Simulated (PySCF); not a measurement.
# C5H9O2P: a tour of settings

Aim: see how C5H9O2P (`C#C[P@@](=O)(O)C(C)C`) answers to the choice of functional, basis, grid and SCF options.

The runs use PySCF 2.14.0, with density-fitted response routines of our own; the level of theory stands in each step. All values are computed, except where a source is named. Atoms count from 0, in the outputs and in this text.

## 1. Starting geometry

17 atoms, charge 0, multiplicity 1; geometry from: GFN2-xTB.

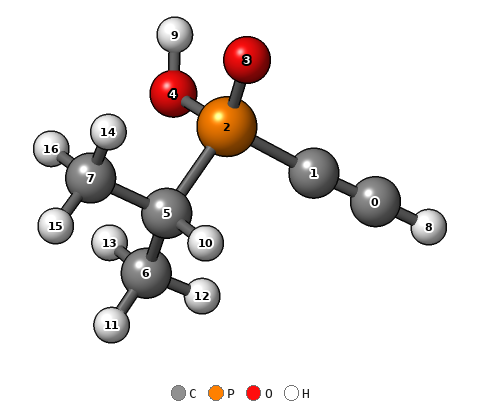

As it starts; carbon grey, phosphorus orange, oxygen red, hydrogen white, atoms numbered.

## 2. J couplings: LDA/def2-SVPD

The job: settings as JSON, then the geometry in Å.

```
{"job": {"kind": "j", "xc": "LDA", "basis": "def2-SVPD"}, "charge": 0, "multiplicity": 1}
C      2.082047    -1.164788    -2.292213
C      1.668685    -0.591456    -1.322391
P      1.152188     0.213614     0.181605
O      2.119712     0.118855     1.279312
O      0.920199     1.743786    -0.268619
C     -0.543697    -0.424560     0.490570
C     -1.435535    -0.156146    -0.710356
C     -1.054987     0.230224     1.765407
H      2.431152    -1.655365    -3.154856
H      1.598495     2.273327     0.155218
H     -0.438307    -1.503878     0.646751
H     -2.435215    -0.549992    -0.535191
H     -1.025798    -0.624469    -1.603340
H     -1.508463     0.914504    -0.887675
H     -0.344987     0.073605     2.575731
H     -2.017213    -0.187076     2.056922
H     -1.175274     1.301845     1.613215
```

Method: LDA/def2-SVPD indirect spin-spin coupling, non-relativistic, gas phase.

On the command line:

```
OMP_NUM_THREADS=1 python probes_run.py task.json out
```

This one command runs all jobs of the session in turn.

Log:

```text
coarse grid: 14808 points
cycle   1  E = -682.8101651781  dE =  1.128e+00  |g| = 1.215e+00  |ddm| = 1.160e+01
cycle   2  E = -680.9642506647  dE =  1.846e+00  |g| = 3.008e+00  |ddm| = 5.499e+00
cycle   3  E = -682.9826578484  dE = -2.018e+00  |g| = 7.589e-01  |ddm| = 4.153e+00
cycle   4  E = -683.1153263113  dE = -1.327e-01  |g| = 1.914e-01  |ddm| = 1.465e+00
cycle   5  E = -683.1154652063  dE = -1.389e-04  |g| = 1.723e-01  |ddm| = 5.239e-01
cycle   6  E = -683.1214738221  dE = -6.009e-03  |g| = 5.952e-02  |ddm| = 2.763e-01
cycle   7  E = -683.1223529393  dE = -8.791e-04  |g| = 2.124e-02  |ddm| = 9.224e-02
cycle   8  E = -683.1224458374  dE = -9.290e-05  |g| = 6.123e-03  |ddm| = 3.647e-02
cycle   9  E = -683.1224541100  dE = -8.273e-06  |g| = 1.825e-03  |ddm| = 1.052e-02
final grid: 138736 points
cycle  10  E = -683.2515740263  dE = -5.857e-05  |g| = 6.423e-03  |ddm| = 2.412e-01
cycle  11  E = -683.2515285911  dE =  4.544e-05  |g| = 1.636e-02  |ddm| = 2.725e-02
cycle  12  E = -683.2515815830  dE = -5.299e-05  |g| = 2.354e-03  |ddm| = 1.924e-02
cycle  13  E = -683.2515827503  dE = -1.167e-06  |g| = 4.832e-04  |ddm| = 3.465e-03
cycle  14  E = -683.2515827551  dE = -4.755e-09  |g| = 4.554e-04  |ddm| = 1.580e-03
cycle  15  E = -683.2515828064  dE = -5.138e-08  |g| = 9.034e-05  |ddm| = 5.575e-04
cycle  16  E = -683.2515828083  dE = -1.848e-09  |g| = 3.148e-05  |ddm| = 1.839e-04
cycle  17  E = -683.2515828085  dE = -2.160e-10  |g| = 8.366e-06  |ddm| = 7.346e-05
converged SCF energy = -683.2515828085

Indirect spin-spin couplings (Hz)
  i      j    bonds     total        FC       PSO       DSO        SD
  0 C    1 C    1    330.546   327.026     3.408     0.112         -
  0 C    2 P    2     35.194    32.904     1.451    -0.095     0.934
  0 C    3 O    3     -1.036    -1.022    -0.058     0.045         -
  0 C    4 O    3     -2.429    -2.312    -0.151     0.033         -
  0 C    5 C    3      3.204     3.210     0.033    -0.038         -
  0 C    6 C    4      0.377     0.404    -0.012    -0.015         -
  0 C    7 C    4      0.631     0.657     0.042    -0.068         -
  0 C    8 H    1    279.724   280.561    -1.368     0.532         -
  0 C   11 H    5      0.320     0.391     0.128    -0.199         -
  0 C   12 H    5      0.316     0.425    -0.302     0.193         -
  0 C   15 H    5      0.733     0.799     0.174    -0.240         -
  1 C    2 P    1    180.043   183.943    -5.371     0.397     1.074
  1 C    3 O    2     -4.188    -4.421     0.205     0.028         -
  1 C    4 O    2    -11.727   -11.867     0.148    -0.009         -
  1 C    5 C    2     24.322    24.344    -0.068     0.046         -
  1 C    6 C    3     -0.275    -0.294    -0.034     0.052         -
  1 C    7 C    3      1.265     1.306     0.023    -0.065         -
  1 C    8 H    2     42.277    38.940     4.462    -1.125         -
  1 C    9 H    3     -0.918    -0.742     0.172    -0.347         -
  1 C   10 H    3     -1.356    -1.469    -0.082     0.195         -
  1 C   11 H    4     -0.236    -0.214     0.152    -0.173         -
  1 C   15 H    4      2.472     2.569     0.166    -0.262         -
  1 C   16 H    4     -0.311    -0.162     0.117    -0.266         -
  2 P    3 O    1    188.531   155.396    34.765    -0.139    -1.491
  2 P    4 O    1    123.215   113.904    11.629    -0.173    -2.145
  2 P    5 C    1    103.560   104.993    -4.472     0.393     2.646
  2 P    6 C    2     -3.117    -2.616    -0.427     0.087    -0.161
  2 P    7 C    2     -4.502    -4.179    -0.275     0.091    -0.140
  2 P    8 H    3      5.082     5.105     0.300    -0.461     0.138
  2 P    9 H    2     -4.183    -1.471    -2.067    -0.370    -0.274
  2 P   10 H    2     -2.777    -2.888    -0.356     0.323     0.144
  2 P   11 H    3     36.701    36.477     0.530    -0.428     0.122
  2 P   12 H    3      6.756     6.849    -0.256     0.331    -0.167
  2 P   13 H    3      5.567     5.671    -0.223     0.263    -0.143
  2 P   14 H    3      5.069     5.255    -0.420     0.353    -0.119
  2 P   15 H    3     29.111    28.960     0.493    -0.442     0.100
  2 P   16 H    3      5.306     5.369    -0.195     0.257    -0.126
  3 O    5 C    2     -1.353    -1.944     0.558     0.034         -
  3 O    6 C    3      0.211     0.080     0.066     0.064         -
  3 O    7 C    3     -0.209    -0.304     0.095     0.000         -
  3 O    8 H    4      0.362     0.226    -0.027     0.163         -
  3 O    9 H    3     -0.334    -0.562     0.325    -0.096         -
  3 O   10 H    3      0.054     0.021    -0.035     0.068         -
  3 O   11 H    4     -0.460    -0.625    -0.059     0.225         -
  3 O   12 H    4      0.302     0.016     0.045     0.242         -
  3 O   13 H    4      0.283     0.024     0.018     0.241         -
  3 O   14 H    4     -0.155    -0.161     0.201    -0.194         -
  4 O    5 C    2     -9.282    -9.404     0.129    -0.007         -
  4 O    6 C    3     -1.648    -1.636     0.010    -0.022         -
  4 O    7 C    3      0.716     0.675     0.048    -0.006         -
  4 O    8 H    4      0.447     0.392    -0.084     0.138         -
  4 O    9 H    1    -93.621   -83.189    -9.862    -0.571         -
  4 O   10 H    3     -3.300    -3.528    -0.054     0.282         -
  4 O   13 H    4     -0.491    -0.300     0.083    -0.274         -
  4 O   15 H    4      0.287     0.230    -0.092     0.148         -
  5 C    6 C    1     57.025    57.042    -0.274     0.258         -
  5 C    7 C    1     56.625    56.632    -0.263     0.257         -
  5 C    9 H    3      1.310     1.580     0.288    -0.558         -
  5 C   10 H    1    143.848   141.859     0.718     1.271         -
  5 C   11 H    2     -2.802    -2.932     0.131    -0.000         -
  5 C   12 H    2     -3.509    -3.631     0.070     0.052         -
  5 C   13 H    2     -4.829    -4.954     0.055     0.070         -
  5 C   14 H    2     -3.606    -3.727     0.068     0.053         -
  5 C   15 H    2     -2.651    -2.783     0.143    -0.011         -
  5 C   16 H    2     -4.404    -4.540     0.074     0.061         -
  6 C    7 C    2     -0.503    -0.321    -0.199     0.017         -
  6 C    8 H    5     -0.250    -0.197     0.080    -0.132         -
  6 C    9 H    4      0.462     0.605     0.340    -0.483         -
  6 C   10 H    2     -3.904    -3.958     0.100    -0.046         -
  6 C   11 H    1    138.032   136.200     1.060     0.772         -
  6 C   12 H    1    131.744   129.903     1.010     0.830         -
  6 C   13 H    1    133.487   131.702     0.933     0.852         -
  6 C   14 H    3     11.010    11.149     0.263    -0.402         -
  6 C   15 H    3      2.169     2.147     0.010     0.012         -
  6 C   16 H    3      2.725     2.679    -0.043     0.090         -
  7 C    8 H    5     -0.209    -0.121     0.147    -0.235         -
  7 C    9 H    4     -0.205    -0.129     0.134    -0.211         -
  7 C   10 H    2     -3.869    -3.930     0.104    -0.043         -
  7 C   11 H    3      2.370     2.342    -0.006     0.034         -
  7 C   12 H    3     10.691    10.831     0.260    -0.399         -
  7 C   13 H    3      2.451     2.404    -0.028     0.075         -
  7 C   14 H    1    133.306   131.543     0.950     0.813         -
  7 C   15 H    1    139.161   137.327     1.070     0.764         -
  7 C   16 H    1    132.105   130.273     0.991     0.840         -
  8 H    9 H    5     -0.476    -0.054     0.813    -1.235         -
  8 H   10 H    5     -0.245    -0.049     0.353    -0.549         -
  8 H   11 H    6     -0.261    -0.043     0.530    -0.748         -
  8 H   13 H    6     -0.218     0.006     0.483    -0.707         -
  8 H   14 H    6     -0.343    -0.012     0.559    -0.890         -
  8 H   15 H    6     -0.323    -0.067     0.557    -0.813         -
  8 H   16 H    6     -0.320     0.004     0.594    -0.918         -
  9 H   10 H    4     -0.337     0.811     1.398    -2.545         -
  9 H   11 H    5     -0.656    -0.084     1.326    -1.898         -
  9 H   12 H    5     -0.729    -0.082     1.307    -1.954         -
  9 H   13 H    5     -0.266     0.112     1.156    -1.533         -
  9 H   14 H    5     -0.197     0.011     0.265    -0.473         -
  9 H   15 H    5     -0.225     0.233     1.064    -1.522         -
 10 H   11 H    3      2.906     2.806     0.274    -0.174         -
 10 H   12 H    3      1.679     1.463     0.125     0.092         -
 10 H   13 H    3      8.043     8.675     1.860    -2.492         -
 10 H   14 H    3      1.557     1.373     0.170     0.014         -
 10 H   15 H    3      3.065     2.940     0.226    -0.100         -
 10 H   16 H    3      7.824     8.462     1.868    -2.506         -
 11 H   12 H    2     -8.685    -8.384     1.968    -2.270         -
 11 H   13 H    2     -8.224    -7.937     1.923    -2.210         -
 11 H   14 H    4     -0.375    -0.029     1.105    -1.451         -
 12 H   13 H    2     -8.183    -8.008     1.780    -1.954         -
 12 H   14 H    4      1.170     1.619     1.255    -1.704         -
 12 H   15 H    4     -0.419    -0.082     1.072    -1.409         -
 12 H   16 H    4     -0.362    -0.023     1.059    -1.397         -
 13 H   14 H    4     -0.405    -0.067     1.039    -1.377         -
 13 H   16 H    4      0.296    -0.255    -1.137     1.688         -
 14 H   15 H    2     -8.646    -8.335     1.997    -2.308         -
 14 H   16 H    2     -8.209    -8.015     1.822    -2.016         -
 15 H   16 H    2     -8.324    -8.043     1.942    -2.223         -
```

Wall time 49 s (1 thread of Arm Neoverse V1, shared host); peak memory 0.73 GiB.

The basis is not made for couplings: without tight functions at the nuclei these values are rough.

Couplings of 1 Hz or more, nine at most for each number of bonds, with means over like pairs (isotopes 13C, 1H, 17O, 31P):

| pair | bonds | J (Hz) | Fermi contact (Hz) | dihedral (°) |
| --- | --- | --- | --- | --- |
| C0–C1 | 1 | 330.5 | 327.0 | – |
| C0–H8 | 1 | 279.7 | 280.6 | – |
| P2–O3 | 1 | 188.5 | 155.4 | – |
| C1–P2 | 1 | 180.0 | 183.9 | – |
| C5–H10 | 1 | 143.8 | 141.9 | – |
| C7–H14 | 1 | 134.9 | 133.0 | – |
| C6–H11 | 1 | 134.4 | 132.6 | – |
| P2–O4 | 1 | 123.2 | 113.9 | – |
| P2–C5 | 1 | 103.6 | 105.0 | – |
| C1–H8 | 2 | 42.3 | 38.9 | – |
| C0–P2 | 2 | 35.2 | 32.9 | – |
| C1–C5 | 2 | 24.3 | 24.3 | – |
| C1–O4 | 2 | -11.7 | -11.9 | – |
| O4–C5 | 2 | -9.3 | -9.4 | – |
| H14–H15 | 2 | -8.4 | -8.1 | – |
| H11–H12 | 2 | -8.4 | -8.1 | – |
| P2–C7 | 2 | -4.5 | -4.2 | – |
| C1–O3 | 2 | -4.2 | -4.4 | – |
| P2–H11 | 3 | 16.3 | 16.3 | – |
| P2–H14 | 3 | 13.2 | 13.2 | – |
| C6–H14 | 3 | 5.3 | 5.3 | – |
| C7–H11 | 3 | 5.2 | 5.2 | – |
| P2–H8 | 3 | 5.1 | 5.1 | – |
| H10–H11 | 3 | 4.2 | 4.3 | – |
| H10–H14 | 3 | 4.1 | 4.3 | – |
| O4–H10 | 3 | -3.3 | -3.5 | 171 |
| C0–C5 | 3 | 3.2 | 3.2 | – |

The spin-dipole term was solved for some atoms only; pairs without it lack that part.

The response was solved for the nuclei of C, H, P alone, so couplings that need other nuclei can be missing.

Quadrupole couplings from the field gradients of the same density:

| atom | isotope | eQq/h (MHz) | η |
| --- | --- | --- | --- |
| O4 | 17O | -7.713 | 0.76 |
| O3 | 17O | -4.256 | 0.24 |

(Part 1 of 3 ends here.)
